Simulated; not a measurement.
**HoP: density-of-states calculation**

HoP (Fm-3m, 2 atoms in the cell), computed with DFT PBE, scalar-relativistic, plane waves, PAW, no spin polarisation.

It belongs to a series of runs on one base structure; here: no spin, no U: the state that is screened. Figures and captions count atoms from 1; the log counts them from 0 in places.

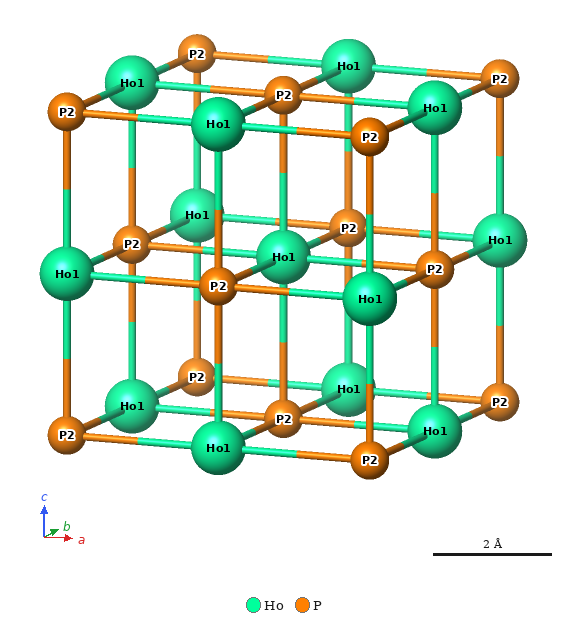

Fig. 1: The structure as given in the input (ball-and-stick view of the cell 4 times as large as that of the calculation, set on its symmetry axes, seen slightly off an axis; atoms are numbered from 1 in the order of the input). Near neighbours in the crystal (not all of them lie inside the picture): Ho has 6 P at 2.81 Å; P has 6 Ho at 2.81 Å.

The input
```yaml
crystal:
  lattice:
    - [0.0, 2.8130007668, 2.8130007668]
    - [2.8130007668, 0.0, 2.8130007668]
    - [2.8130007668, 2.8130007668, 0.0]
  atoms:
    - { symbol: Ho, position: [0.5, 0.5, 0.5] }
    - { symbol: P, position: [0.0, 0.0, 0.0] }
basis:
  ecutwfc: 420
  ecutrho_ratio: 4
kpoints:
  mp_grid: { grid: [4, 4, 4] }
hamiltonian:
  xc: pbe
scf:
  occupations: { method: gaussian, width: 0.05 }
  n_extra_bands: 19
output:
  forces: true
  stress: true
  eigenvalues: true
  populations: true
  hubbard: { sites: [{ species: Ho, l: f }] }
  dos: { projected: true, de: 0.02 }
  write_density: true
  write_potential: true
  elf: true
  volumetric_format: npy
```

Machine: 4 threads of Arm Neoverse V2, 24 GiB of memory available, shared host.

Launched with:
```bash
dft run input.yaml --threads 4 --pin off --max-ram 6144MiB --backend cpu --events-out ev --progress --plain --runs-dir out
```

What the program printed
```
Ho: projections on atomic orbitals take those of the free atom [Kr 4d10] 4f11 5s2 5p6 5d0 6s2, of charge +0.00 (hamiltonian.pseudopotentials.projection_atoms); the dataset's partial waves leave at most 4.5e-4 of an orbital's norm unspanned inside its sphere
scf.n_extra_bands = 19 over 13 filled bands (N_el = 26.0): the run solves 32 bands
Engine: dft, aarch64-unknown-linux-gnu
Pseudopotentials: kind: paw
Pseudopotential: Ho, paw, valence charge 21, recommended cutoff 420 eV (normal), Ho.paw
Pseudopotential: P, paw, valence charge 5, recommended cutoff 420 eV (normal), P.paw
Functional definition: PBE
  parameter kappa = 0.804
  parameter beta = 0.06672455060314922
  exchange = pbe_x(kappa = kappa, mu = beta*pi^2/3)
  correlation = pbe_c(beta = beta)
Crystal: 2 atoms, lattice volume = 44.518 Å³
Basis set: ecut = 420 eV, 893 PW (Γ), exchange–correlation on 54×54×54 points (8 copies of the dense FFT grid, shifted against one another)
Bands: 32, of which v1, the nominal top of the filled ones, is band 13 counted from 1 (12 counted from 0)
Symmetry: 48 space group operations
Space group: Fm-3m (ITA 225), of the structure as read, at distance tolerance 3.5e-5 Å
k-points: 8 of 64
Non-local potential: Ho, projectors of the file, l = 0: 3, l = 1: 2, l = 2: 2, l = 3: 3
Non-local potential: P, projectors of the file, l = 0: 2, l = 1: 2, l = 2: 2
PAW form: soft (Blöchl's): semilocal exchange-correlation on the pseudo side does not see the compensation charge
PAW one-centre angular grid: Ho, 590 points (default); XC on 64 Gauss nodes
PAW one-centre angular grid: P, 110 points (default); XC on 64 Gauss nodes
Initial density: superposition of atomic densities (neutral atoms: chi_scale 0, normalization atom), corrected by the library's trained network
Initial wavefunctions: pseudopotential atomic-orbital guess
Functional: x = pbe(κ = 0.804, μ = 0.2195149727645171), c = pbe(β = 0.06672455060314922)
SCF iter   1: F=—  HF=-12074.984418 eV  |F-HF|=—  |Δ(HF+E_count)|=         —  Δρ=1.74e-2  dr2=1.19e-1  ethr=1.77e-3  ⟨swp⟩=5.9  Hψ=1324  notcnv=0  defer=20
preconditioner: auto → Kerker (q_TF=auto, 2.494 Å⁻¹)  [metal: Δε(μ)=0.009 eV  Ē_g=17.980 eV  σ=0.050 eV  W_gap=0.10  n_scr=14 (ndim 8)  ℏωp=27.3 eV  f_vac=0.000  D(μ)=39.93/eV (n_scr^D=1470)]
SCF iter   2: F=—  HF=-12074.983035 eV  |F-HF|=—  |Δ(HF+E_count)|=   1.38e-3  Δρ=1.06e-2  dr2=3.14e-2  ethr=4.57e-4  ⟨swp⟩=1.9  Hψ=332  notcnv=0  defer=68
SCF iter   3: F=—  HF=-12074.980422 eV  |F-HF|=—  |Δ(HF+E_count)|=   2.61e-3  Δρ=7.47e-3  dr2=1.63e-2  ethr=1.21e-4  ⟨swp⟩=1.1  Hψ=167  notcnv=0  defer=76
SCF iter   4: F=—  HF=-12074.978890 eV  |F-HF|=—  |Δ(HF+E_count)|=   1.53e-3  Δρ=4.25e-3  dr2=6.44e-3  ethr=6.26e-5  ⟨swp⟩=1.0  Hψ=166  notcnv=0  defer=76
SCF iter   5: F=—  HF=-12074.978772 eV  |F-HF|=—  |Δ(HF+E_count)|=   1.17e-4  Δρ=1.16e-3  dr2=1.82e-4  ethr=2.48e-5  ⟨swp⟩=1.4  Hψ=182  notcnv=0  defer=76
SCF iter   6: F=—  HF=-12074.979128 eV  |F-HF|=—  |Δ(HF+E_count)|=   3.56e-4  Δρ=1.76e-3  dr2=1.10e-3  ethr=6.99e-7  ⟨swp⟩=2.4  Hψ=290  notcnv=0  defer=76
SCF iter   7: F=—  HF=-12074.979012 eV  |F-HF|=—  |Δ(HF+E_count)|=   1.16e-4  Δρ=4.02e-4  dr2=2.45e-5  ethr=6.99e-7  ⟨swp⟩=2.4  Hψ=251  notcnv=0  defer=76
SCF iter   8: F=—  HF=-12074.979058 eV  |F-HF|=—  |Δ(HF+E_count)|=   4.62e-5  Δρ=2.64e-4  dr2=2.69e-5  ethr=9.42e-8  ⟨swp⟩=2.2  Hψ=277  notcnv=0  defer=76
SCF iter   9: F=—  HF=-12074.979057 eV  |F-HF|=—  |Δ(HF+E_count)|=   1.14e-6  Δρ=1.58e-4  dr2=1.07e-5  ethr=9.42e-8  ⟨swp⟩=1.1  Hψ=167  notcnv=0  defer=76
SCF iter  10: F=—  HF=-12074.979056 eV  |F-HF|=—  |Δ(HF+E_count)|=   7.62e-7  Δρ=2.97e-5  dr2=3.93e-7  ethr=4.13e-8  ⟨swp⟩=1.0  Hψ=166  notcnv=0  defer=76
SCF iter  11: F=-12074.979056 eV  HF=-12074.979056 eV  |F-HF|=1.64e-10  |Δ(HF+E_count)|=   1.36e-8  Δρ=2.42e-6  dr2=3.03e-9  ethr=3.85e-10  ⟨swp⟩=15.9  Hψ=2122  notcnv=0
SCF 1 converged in 11 iterations: F = -12074.979056 eV  dr2 = 3.03e-9
  greatest PAW one-centre occupation: 0.995 electrons in one spin orbital (limit 2), on the Ho atom at site 0 (counted from 0), in its partial waves of l = 0
```

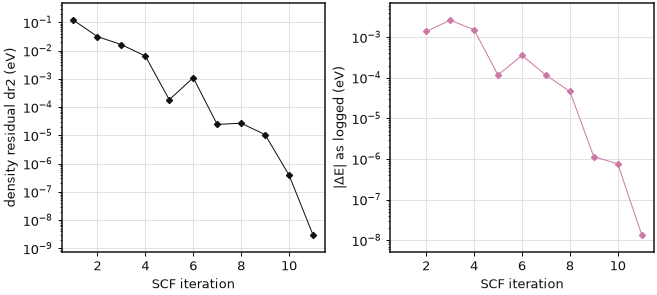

Fig. 2: Convergence of the self-consistent field: density residual dr2 and size of the energy change against the SCF iteration. The residual comes down, with one marked jump up, by a factor of about 6, at step 6.

```
SCF converged after 11 iterations
Free energy (F): -12074.979056 eV
Harris-Foulkes:  -12074.979056 eV  (|F-HF|=1.64e-10)
Internal energy: -12074.928459 eV  (E = F + TS)
E sigma→0 (E₀):  -12074.953758 eV
Entropy (-TS):   -0.050597 eV (-25.299 meV/atom)
Fermi energy:    11.011096 eV
--- Per-component energies (eV) ---
  E_band       = 37.593860
  E_kinetic    = 443.221395
  E_local      = -4087.041156  (includes V_loc(G=0)·N_el)
  E_nonlocal   = 665.798458
  E_hartree    = 1761.608862
  E_xc         = -257.253845
  E_vxc        = -285.565502  (∫ρ·V_xc dr)
  E_paw        = -7574.177000  (= ΣΔE_a)
  E_vpaw       = -222.039965  (= ΣTr[D̂ρ^β])
  E_aug_tail   = 0.000042  (compensation charges beyond the density's cutoff)
  E_ewald      = -3027.085215
  E_smearing   = -0.050597  (= −TS)
  E_closure    = -0.000000  (closes the sum)
  Σ components = -12074.979056   (vs F -12074.979056, Δ=0.00e0)
--- Forces (eV/Å), atoms counted from 1 ---
  atom   1  Ho     0.00000000    -0.00000000     0.00000000
  atom   2  P     -0.00000000     0.00000000     0.00000000
  max |Σ_I F_I| component: 8.19e-29 eV/Å
--- Stress (GPa, compression-positive) ---
        0.342558      -0.000000       0.000000
       -0.000000       0.342558      -0.000000
        0.000000       0.000000       0.342558
  P = ⅓ Tr σ = 0.3426 GPa (3.426 kbar)
--- Band table (eV; the first three rows and the last of 8) ---
  k-point 0: bands = ["-34.9691", "-10.1186", "-10.1186", "-10.1186", "0.7772", "10.3783", "10.3783", "10.3783", "10.8990", "10.9814", "10.9814", "10.9814", "12.4763", "12.4763", "12.4763", "13.5564", "13.5564", "13.5564", "14.4609", "14.4609", "15.9308", "20.2799", "26.3738", "26.3738", "26.3738", "28.7719", "28.7719", "28.7719", "30.7563", "30.7563", "34.9700", "37.1932"]
  k-point 1: bands = ["-34.9629", "-10.2866", "-10.1337", "-10.1337", "1.5561", "8.8378", "10.0034", "10.0034", "10.9004", "10.9240", "10.9240", "10.9832", "11.1119", "11.2242", "11.2242", "14.3535", "14.7731", "14.7731", "17.2650", "17.2650", "18.4136", "21.8778", "23.3150", "23.3150", "23.7339", "26.8965", "26.8965", "29.8861", "32.5488", "32.5488", "33.3310", "33.9959"]
  k-point 2: bands = ["-34.9567", "-10.4453", "-10.1488", "-10.1488", "2.5950", "7.0391", "9.4802", "9.4802", "10.8803", "10.8803", "10.8820", "10.9570", "10.9570", "10.9851", "11.0090", "15.8895", "16.8942", "16.8942", "16.9228", "19.2642", "19.2642", "21.3183", "21.3183", "23.5156", "23.7280", "23.7280", "27.6714", "28.0422", "31.0789", "33.0226", "33.0226", "34.7077"]
  k-point 7: bands = ["-34.9527", "-10.3015", "-10.3015", "-10.2364", "2.2191", "9.0032", "9.2509", "9.2509", "10.8994", "10.8994", "10.9385", "10.9385", "10.9713", "11.0028", "11.0740", "15.0755", "15.0755", "16.0325", "17.9149", "18.0261", "21.7279", "22.1837", "22.4162", "22.4162", "24.1077", "25.9080", "25.9080", "29.6382", "31.3232", "32.5625", "32.5625", "33.6085"]
--- Löwdin populations: 2 sites ---
  site symbol       q [e]
     0     Ho     21.0097
     1      P      4.9558
  spilling = 0.001329 (of n_electrons = 26.000000)
--- Occupation matrices: 1 shell (Löwdin-built; ε = 2.00e-2, provisional) ---
  Ho0 f_4F: site group Oh (m-3m)
  Ho0 f_4F -      Tr n = 5.3251  λ = 0.657 0.722 0.722 0.722 0.834 0.834 0.834  [xyz 1.00 (A2u 1.00) A2u(1.00) | 3× z3 0.33 (T1u 1.00) T1u(1.00) | 3× z(x2-y2) 0.33 (T2u 1.00) T2u(1.00)]
  Tr n, λ and their labels are of the run-group-symmetrised matrices; stabiliser: 96 of 96 elements of G0×{1,Θ} (closed), max defect 4.5e-15 at τ = 4.2e-3
```

File populations.tsv
```
# site	symbol	l	j	q
# orbitals = lowdin
# n_electrons = 26.000000
# spilling = 0.001329
# projection_atom_Ho: [Kr 4d10] 4f11 5s2 5p6 5d0 6s2
0	Ho	0_5S	-	1.967556
0	Ho	0_6S	-	0.369417
0	Ho	1_5P	-	5.979005
0	Ho	2_5D	-	2.043471
0	Ho	3_4F	-	10.650226
1	P	0_3S	-	1.329316
1	P	1_3P	-	3.626456
```

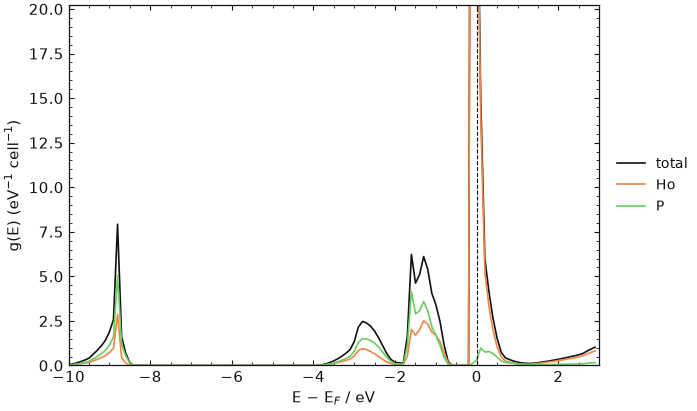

Fig. 3: Density of states (projected on Löwdin-orthogonalised atomic shells), with energies from the Fermi level. There are states at the Fermi level: a metal at this level of theory.

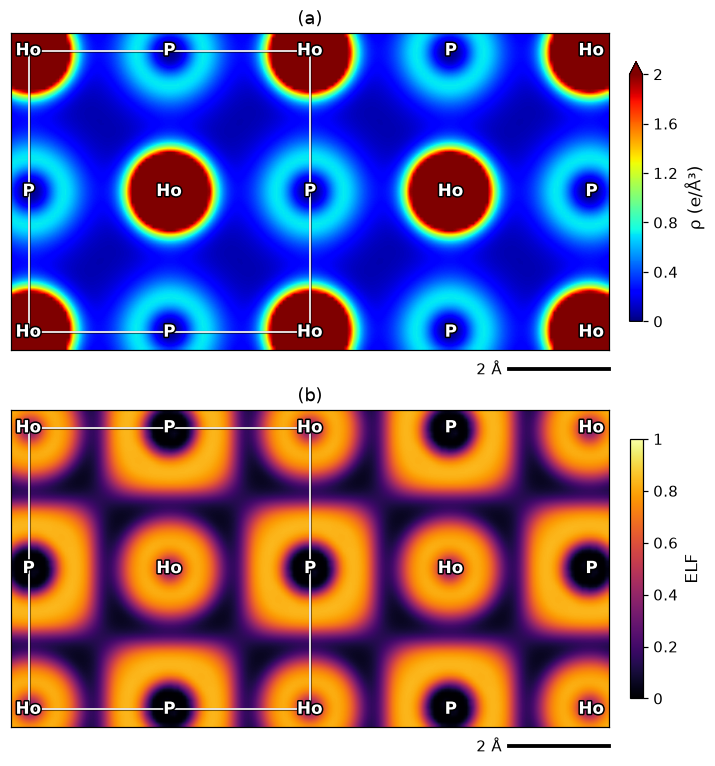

Fig. 4: (a) valence charge density (pseudo); (b) electron localisation function on the (001) plane of the conventional cell. The section cuts through Ho and P sites. Ho–P (2.81 Å): the density is about 0.27 e/Å³ at the midpoint; the ELF peaks at about 0.85 in the valence shell of P, 0.9 Å from its nucleus, and drops to about 0.15 between the two atoms; a polar contact without a shared pair, in a metal. Away from the nuclei the density in this plane falls to 0.09 e/Å³ at its lowest. The strong features right at Ho lie inside the PAW spheres (semicore, d or f shells) and say nothing about bonding. In a PAW calculation such maps are meaningful between the atoms, not at the nuclei.

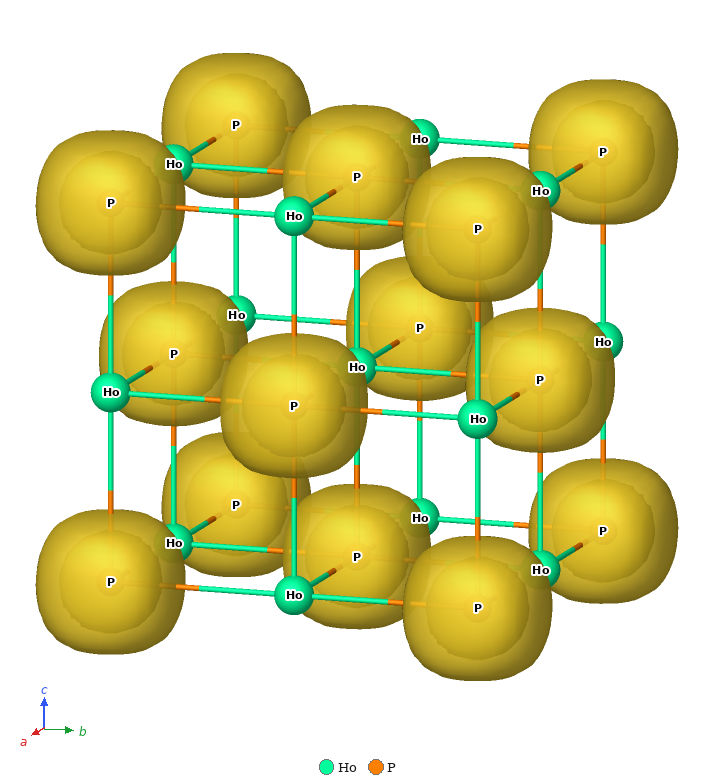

Fig. 5: Isosurface of the electron localisation function at 0.8 (yellow), seen slightly off an axis. Only the valence region is drawn (cores and ρ < 0.01 e/Å³ removed). Sticks mark near contacts. The outline is the cell set on symmetry axes. Profiles from the grid: Ho–P (2.81 Å): the ELF peaks at about 0.85 in the valence shell of P, 0.9 Å from its nucleus, and drops to about 0.15 between the two atoms (no shared pair; the contact is polar).

Summary

| quantity | value |
| --- | --- |
| outcome | converged |
| space group (tolerance 0.01 Å) | Fm-3m (225) |
| electrons treated | 26 |
| free energy | −12074.9791 eV |
| Fermi energy | 11.011 eV |
| gap on the k-point mesh | none (metallic) |
| pressure | 0.34 GPa |
| largest force (length of the vector) | under 0.001 eV/Å |
| wall time | 0.51 s (CPU time 1.2 s) |
| peak memory | 0.31 GiB |

Remarks

The f shell of Ho is treated without spin polarisation, U or localised f states, so volume, moduli and energies can differ much from those of the real material. The k-point mesh is coarse for a cell of this size, so the results may not be converged.
